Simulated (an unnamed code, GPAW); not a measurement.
# Screening of a field by 2H-NbSTe 3 layers, 2H (AA'), part 2 of 3

Wanted: the out-of-plane polarisability of 2H-NbSTe 3 layers, 2H (AA').

GPAW 26.7.0 and the unnamed code; unnamed-code plane waves; layer without images along its normal, relaxation of atoms and in-plane cell, with D3(BJ) dispersion; PAW set soft_1 (the session's first sound run).

So far. Step 2 (Relaxing the atoms): The relaxation lowered the energy of the cell by 0.571 eV.

## (3) Plane waves, PBE

With the geometry fixed, the planar mean of the potential gives the vacuum level on each side.

This step: GPAW, PAW setups; slab in vacuum (GPAW 26.7.0).

The cell differs from the one that the last finished run ended in (c 56.974 → 34.225 Å).

run.py

```python
import json
import numpy as np
from ase import Atoms
from gpaw import GPAW, PW

slab = Atoms(
    ['Te', 'Nb', 'S', 'Te', 'Nb', 'S', 'Te', 'Nb', 'S'],
    positions=[
        [0.00000, 2.00618, 9.00000],
        [0.00000, -0.00000, 10.95927],
        [0.00000, 2.00618, 12.38839],
        [0.00000, -0.00000, 15.41837],
        [0.00000, 2.00618, 17.38025],
        [0.00000, -0.00000, 18.80799],
        [0.00000, 2.00618, 21.83608],
        [0.00000, -0.00000, 23.80805],
        [0.00000, 2.00618, 25.22509]],
    cell=[[3.47481, 0.0, 0.0], [-1.7374, 3.00927, -0.0], [0.0, -0.0, 34.2251]],
    pbc=[True, True, False])

slab.calc = GPAW(mode=PW(400), xc='PBE', kpts={'size': (9, 9, 1), 'gamma': True},
                 occupations={'name': 'fermi-dirac', 'width': 0.05}, nbands='160%',
                 convergence={'density': 1e-05}, maxiter=200,
                 poissonsolver={'dipolelayer': 'xy'},
                 symmetry={'tolerance': 1e-3}, txt='slab.txt')
result = {}
energy = slab.get_potential_energy()
fermi = slab.calc.get_fermi_level()
v = slab.calc.get_electrostatic_potential().mean((0, 1)) - fermi
n = slab.calc.get_pseudo_density().mean((0, 1))
L = slab.cell[2, 2]
z = np.arange(len(v)) * L / len(v)
low, high = slab.positions[:, 2].min(), slab.positions[:, 2].max()
below, above = np.interp([low - 6.8, high + 6.8], z, v)
slopes = [np.interp(x, z, np.gradient(v, z)) for x in (low - 6.8, high + 6.8)]
eps = np.array([[slab.calc.get_eigenvalues(k, s) for k in range(len(slab.calc.get_ibz_k_points()))]
                for s in range(slab.calc.get_number_of_spins())]) - fermi
top, bottom = eps[eps < 0].max(), eps[eps > 0].min()
dipole = slab.get_dipole_moment()[2]
print(f'energy {energy:.4f} eV, Fermi level {fermi:.4f} eV, dipole {dipole:.5f} e A')
print(f'potential 6.8 A off the faces, from the Fermi level: lower {below:.4f} eV, upper {above:.4f} eV')
print(f'slope of the potential there: lower {slopes[0]:.5f}, upper {slopes[1]:.5f} eV/A')
print(f'nearest levels on the mesh: {top:.4f} and {bottom:.4f} eV')
print('magnetic moment', round(slab.get_magnetic_moment(), 3))
result.update(energy=energy, fermi=fermi, dipole=dipole, below=below, above=above, slopes=slopes, edges=[top, bottom],
              z=z.tolist(), v=v.tolist(), n=n.tolist(), positions=slab.positions.tolist(),
              forces=slab.get_forces(apply_constraint=False).tolist(), moments=slab.get_magnetic_moments().tolist())
json.dump(result, open('result.json', 'w'))
```

On the command line:

```console
> OMP_NUM_THREADS=1 OPENBLAS_NUM_THREADS=1 python run.py
```

The program printed:

```text
energy -59.4467 eV, Fermi level 2.0023 eV, dipole -0.03660 e A
potential 6.8 A off the faces, from the Fermi level: lower 4.9050 eV, upper 5.5142 eV
slope of the potential there: lower 0.00007, upper -0.00007 eV/A
nearest levels on the mesh: -0.0036 and 0.0263 eV
magnetic moment 0.0
```

This step gave:

```yaml
dipole_along_the_normal: -0.03660 e·Å
levels_nearest_the_fermi_level_on_the_mesh: -0.003581, 0.02625 eV from the Fermi level
upper_work_function: 5.514 eV
lower_work_function: 4.905 eV
```

The electrostatic potential energy of an electron (without an applied field's), less the Fermi level, planar mean oscillates, so the rows of the table below give means over windows of 1.93 Å about each position, cut where the curve ends. Its maxima inside the range that stand out by 2 % of the span (Å: eV): 9.9: -3.23, 11.8: -6.68, 13.7: 4.07, 16.4: -3.20, 18.2: -6.70, 20.1: 4.06, 22.8: -3.15, 24.6: -6.87. Its minima: 9.0: -21.4, 10.9: -18.3, 12.4: -15.4, 15.4: -21.3, 17.4: -18.3, 18.8: -15.4, 21.8: -21.4, 23.9: -18.4, 25.2: -15.4.

The electrostatic potential energy of an electron (without an applied field's), less the Fermi level, planar mean by z; means over each step:

```
z (Å)  electrostatic potential energy of an electron (without an applied field's), less the Fermi level, planar mean (eV)
 0.96                                                                                                                4.93
 2.90                                                                                                                4.91
 4.83                                                                                                                4.90
 6.76                                                                                                                4.54
 8.69                                                                                                               -9.90
10.62                                                                                                               -10.3
12.55                                                                                                               -6.30
14.48                                                                                                               -3.88
16.41                                                                                                               -10.6
18.34                                                                                                               -11.3
20.27                                                                                                                1.44
22.20                                                                                                               -11.2
24.13                                                                                                               -12.1
26.06                                                                                                               -1.30
27.99                                                                                                                5.49
29.92                                                                                                                5.51
31.85                                                                                                                5.51
33.78                                                                                                                5.49
```

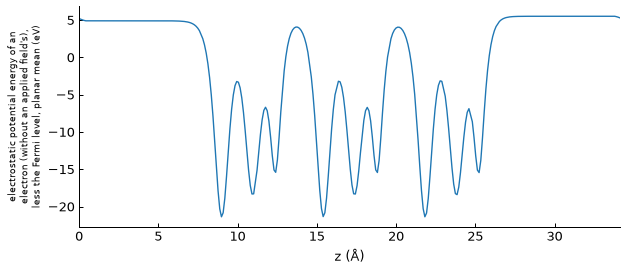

Electrostatic potential energy of an electron (without an applied field's), less the Fermi level, planar mean against z.

The pseudo valence density, planar mean oscillates, so the rows of the table below give means over windows of 2.5 Å about each position, cut where the curve ends. Its maxima inside the range that stand out by 2 % of the span (Å: e/Å³): 8.6: 0.302, 9.6: 0.367, 10.9: 1.15, 15.0: 0.302, 16.0: 0.366, 17.3: 1.14, 21.4: 0.302, 22.5: 0.365, 23.7: 1.14. Its minima: 9.0: 0.105, 10.1: 0.321, 13.9: 0.0631, 15.4: 0.105, 16.5: 0.320, 20.3: 0.0632, 21.8: 0.104, 22.9: 0.315.

Table of pseudo valence density, planar mean by z; means over each step:

```
z (Å)  pseudo valence density, planar mean (e/Å³)
  2.5                                           0
  5.0                                      2.0e-4
  7.5                                      0.0995
 10.0                                       0.497
 12.5                                       0.360
 15.0                                       0.209
 17.5                                       0.616
 20.0                                       0.195
 22.5                                       0.389
 25.0                                       0.491
 27.5                                      0.0128
 30.0                                      4.4e-6
```

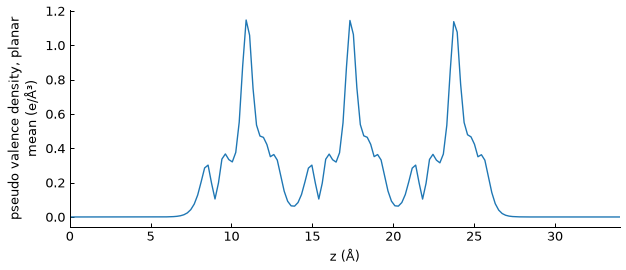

Pseudo valence density, planar mean, plotted against z.

Force by atom:

```
atom  x (eV/Å)  y (eV/Å)  z (eV/Å)   size
 Te1     0.000     0.000    -0.077  0.077
 Nb2     0.000     0.000    -0.107  0.107
  S3     0.000     0.000    -0.045  0.045
 Te4     0.000     0.000     0.082  0.082
 Nb5     0.000     0.000    -0.050  0.050
  S6     0.000     0.000    -0.032  0.032
 Te7     0.000     0.000     0.110  0.110
 Nb8     0.000     0.000     0.046  0.046
  S9     0.000     0.000     0.072  0.072
```

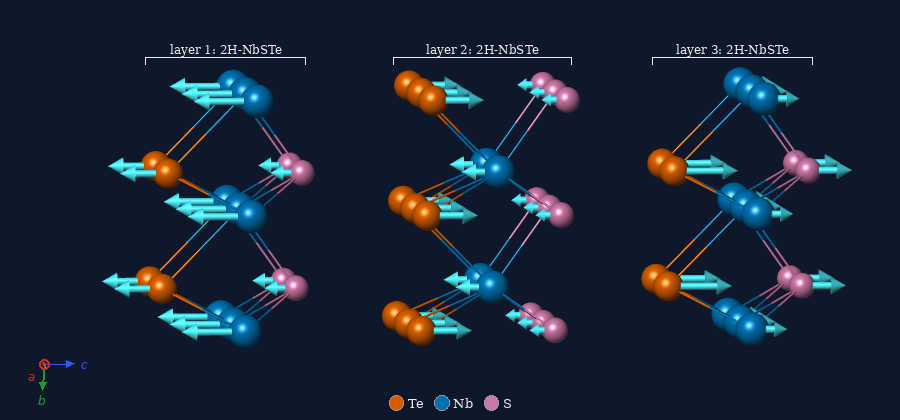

Force as arrows, the longest 0.110 eV/Å. Bonds to atoms that aren't drawn are left out. 2×2×1 cells are drawn. Some periodic images of atoms are drawn too.

The potential is flat to 7.1e-5 eV/Å where it is read, so the vacuum is wide enough. The geometry is the other program's minimum (found with a dispersion term); here the largest force on a free atom is 0.11 eV/Å.

## (4) In a field

A uniform field along the normal polarises the slab; the atoms stay fixed, so this is the electronic response alone.

Changes to run.py since step 3:

```diff
@@ -4,2 +4,3 @@
 from gpaw import GPAW, PW
+from gpaw.external import ConstantElectricField
 
@@ -24,2 +25,3 @@
                  poissonsolver={'dipolelayer': 'xy'},
+                 external=ConstantElectricField(-0.2, [0, 0, 1]),
                  symmetry={'tolerance': 1e-3}, txt='slab.txt')
```

The program printed:

```text
energy -59.4752 eV, Fermi level 2.0161 eV, dipole -0.24924 e A
potential 6.8 A off the faces, from the Fermi level: lower 3.0205 eV, upper 7.3336 eV
slope of the potential there: lower 0.00008, upper -0.00007 eV/A
nearest levels on the mesh: -0.0036 and 0.0268 eV
magnetic moment 0.0
```

This step gave:

```
dipole along the normal                                         : -0.2492 e·Å
levels nearest the Fermi level on the mesh                      : -0.003552, 0.02683 eV from the Fermi level
potential below the slab, the applied field's own ramp left out : 3.021 eV from the Fermi level
potential above the slab, the applied field's own ramp left out : 7.334 eV from the Fermi level
```

The electrostatic potential energy of an electron (without an applied field's), less the Fermi level, planar mean oscillates, so the rows of the table below give means over windows of 1.93 Å about each position, cut where the curve ends. Its maxima inside the range that stand out by 2 % of the span (Å: eV): 9.9: -4.66, 11.8: -7.75, 13.7: 3.39, 16.4: -3.35, 18.2: -6.49, 20.1: 4.66, 22.8: -2.01, 24.6: -5.38, 29.6: 7.33. Its minima: 9.0: -23.0, 10.9: -19.6, 12.4: -16.4, 15.4: -21.7, 17.4: -18.2, 18.8: -15.1, 21.8: -20.4, 23.9: -17.1, 25.2: -13.8.

The electrostatic potential energy of an electron (without an applied field's), less the Fermi level, planar mean by z; means over each step:

```
z (Å)  electrostatic potential energy of an electron (without an applied field's), less the Fermi level, planar mean (eV)
 0.96                                                                                                                3.23
 2.90                                                                                                                3.02
 4.83                                                                                                                3.02
 6.76                                                                                                                2.68
 8.69                                                                                                               -11.6
10.62                                                                                                               -11.6
12.55                                                                                                               -7.22
14.48                                                                                                               -4.40
16.41                                                                                                               -10.7
18.34                                                                                                               -11.0
20.27                                                                                                                2.07
22.20                                                                                                               -10.2
24.13                                                                                                               -10.7
26.06                                                                                                               0.428
27.99                                                                                                                7.31
29.92                                                                                                                7.33
31.85                                                                                                                7.33
33.78                                                                                                                7.17
```

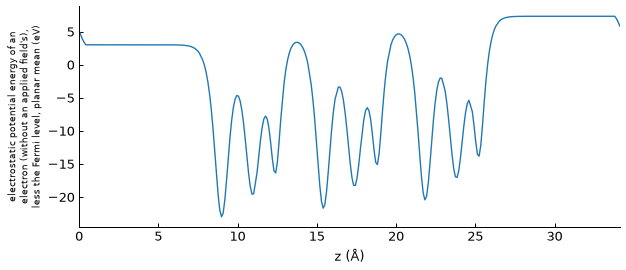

Electrostatic potential energy of an electron (without an applied field's), less the Fermi level, planar mean, plotted against z.

Force by atom:

```
atom  x (eV/Å)  y (eV/Å)  z (eV/Å)   size
 Te1     0.000     0.000    -0.095  0.095
 Nb2     0.000     0.000    -0.091  0.091
  S3     0.000     0.000    -0.042  0.042
 Te4     0.000     0.000     0.082  0.082
 Nb5     0.000     0.000    -0.049  0.049
  S6     0.000     0.000    -0.033  0.033
 Te7     0.000     0.000     0.121  0.121
 Nb8     0.000     0.000     0.014  0.014
  S9     0.000     0.000     0.092  0.092
```

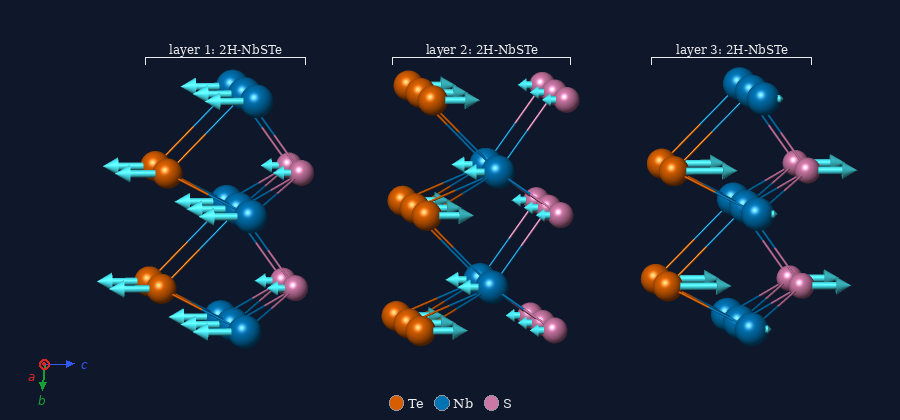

Force as arrows, the longest 0.121 eV/Å. Bonds to atoms that aren't drawn are left out. 2×2×1 cells are drawn. Some periodic images of atoms are drawn too.

The dipole is now -0.249 e Å, against -0.037 in the run without a field.

## (5) In a field

Changes to run.py since step 4:

```diff
@@ -25,3 +25,3 @@
                  poissonsolver={'dipolelayer': 'xy'},
-                 external=ConstantElectricField(-0.2, [0, 0, 1]),
+                 external=ConstantElectricField(-0.1, [0, 0, 1]),
                  symmetry={'tolerance': 1e-3}, txt='slab.txt')
```

The program printed:

```text
energy -59.4556 eV, Fermi level 2.0095 eV, dipole -0.14224 e A
potential 6.8 A off the faces, from the Fermi level: lower 3.9619 eV, upper 6.4235 eV
slope of the potential there: lower 0.00008, upper -0.00007 eV/A
nearest levels on the mesh: -0.0036 and 0.0266 eV
magnetic moment 0.0
```

Numbers from this step:

```yaml
dipole_along_the_normal: -0.1422 e·Å
levels_nearest_the_fermi_level_on_the_mesh: -0.003579, 0.02656 eV from the Fermi level
potential_below_the_slab_the_applied_field_s_own_ramp_left_out: 3.962 eV from the Fermi level
potential_above_the_slab_the_applied_field_s_own_ramp_left_out: 6.423 eV from the Fermi level
```

The electrostatic potential energy of an electron (without an applied field's), less the Fermi level, planar mean oscillates, so the rows of the table below give means over windows of 1.93 Å about each position, cut where the curve ends. Its maxima inside the range that stand out by 2 % of the span (Å: eV): 9.9: -3.94, 11.8: -7.22, 13.7: 3.73, 16.4: -3.27, 18.2: -6.59, 20.1: 4.36, 22.8: -2.58, 24.6: -6.12, 29.6: 6.42. Its minima: 9.0: -22.2, 10.9: -18.9, 12.4: -15.9, 15.4: -21.5, 17.4: -18.3, 18.8: -15.3, 21.8: -20.9, 23.9: -17.7, 25.2: -14.6.

The electrostatic potential energy of an electron (without an applied field's), less the Fermi level, planar mean by z; means over each step:

```
z (Å)  electrostatic potential energy of an electron (without an applied field's), less the Fermi level, planar mean (eV)
 0.96                                                                                                                4.08
 2.90                                                                                                                3.96
 4.83                                                                                                                3.96
 6.76                                                                                                                3.61
 8.69                                                                                                               -10.7
10.62                                                                                                               -11.0
12.55                                                                                                               -6.76
14.48                                                                                                               -4.14
16.41                                                                                                               -10.7
18.34                                                                                                               -11.2
20.27                                                                                                                1.75
22.20                                                                                                               -10.7
24.13                                                                                                               -11.4
26.06                                                                                                              -0.437
27.99                                                                                                                6.40
29.92                                                                                                                6.42
31.85                                                                                                                6.42
33.78                                                                                                                6.33
```

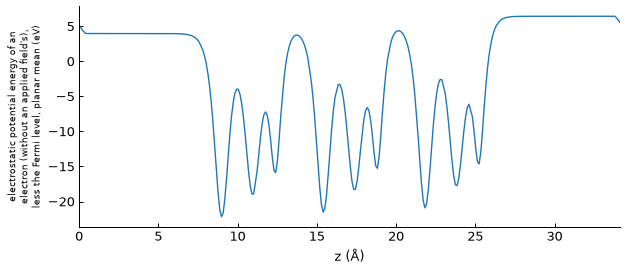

Electrostatic potential energy of an electron (without an applied field's), less the Fermi level, planar mean against z.

Force by atom:

```
atom  x (eV/Å)  y (eV/Å)  z (eV/Å)   size
 Te1     0.000     0.000    -0.086  0.086
 Nb2     0.000     0.000    -0.100  0.100
  S3     0.000     0.000    -0.044  0.044
 Te4     0.000     0.000     0.082  0.082
 Nb5     0.000     0.000    -0.050  0.050
  S6     0.000     0.000    -0.032  0.032
 Te7     0.000     0.000     0.116  0.116
 Nb8     0.000     0.000     0.031  0.031
  S9     0.000     0.000     0.082  0.082
```

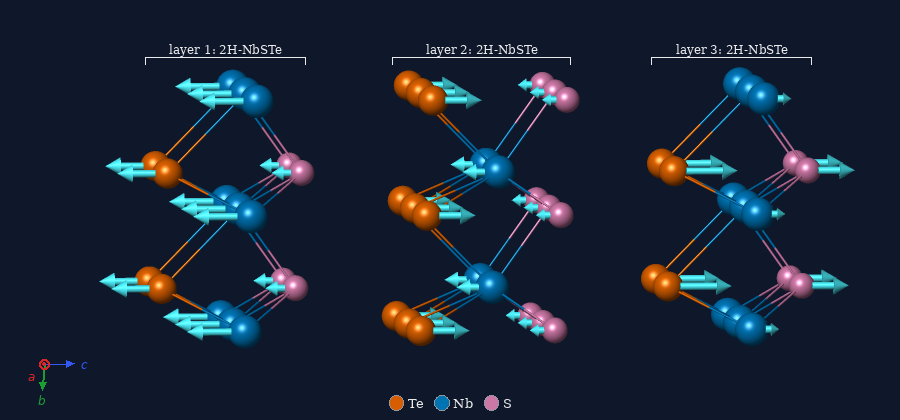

Force as arrows, the longest 0.116 eV/Å. Bonds to atoms that aren't drawn are left out. 2×2×1 cells are drawn. Some periodic images of atoms are drawn too.

The dipole is now -0.142 e Å, against -0.037 in the run without a field.

## (6) Field on

Changes to run.py since step 5:

```diff
@@ -25,3 +25,3 @@
                  poissonsolver={'dipolelayer': 'xy'},
-                 external=ConstantElectricField(-0.1, [0, 0, 1]),
+                 external=ConstantElectricField(-0.05, [0, 0, 1]),
                  symmetry={'tolerance': 1e-3}, txt='slab.txt')
```

The program printed:

```text
energy -59.4498 eV, Fermi level 2.0059 eV, dipole -0.08868 e A
potential 6.8 A off the faces, from the Fermi level: lower 4.4338 eV, upper 5.9684 eV
slope of the potential there: lower 0.00007, upper -0.00007 eV/A
nearest levels on the mesh: -0.0035 and 0.0263 eV
magnetic moment 0.0
```

## (7) In a field

Changes to run.py since step 6:

```diff
@@ -25,3 +25,3 @@
                  poissonsolver={'dipolelayer': 'xy'},
-                 external=ConstantElectricField(-0.05, [0, 0, 1]),
+                 external=ConstantElectricField(0.05, [0, 0, 1]),
                  symmetry={'tolerance': 1e-3}, txt='slab.txt')
```

The program printed:

```text
energy -59.4463 eV, Fermi level 1.9985 eV, dipole 0.01833 e A
potential 6.8 A off the faces, from the Fermi level: lower 5.3771 eV, upper 5.0599 eV
slope of the potential there: lower 0.00007, upper -0.00008 eV/A
nearest levels on the mesh: -0.0036 and 0.0261 eV
magnetic moment 0.0
```

[end of part 2 of 3]

[Logs are printed without paths, hosts, clocks, repeated set-up lines and the standing remarks that a program may print on its own settings, such as how far it seeks lower states.]

[Hosts, paths, dates, database ids (printed as entryN), source tags and the programs' standing remarks are cut or masked in the printed files.]
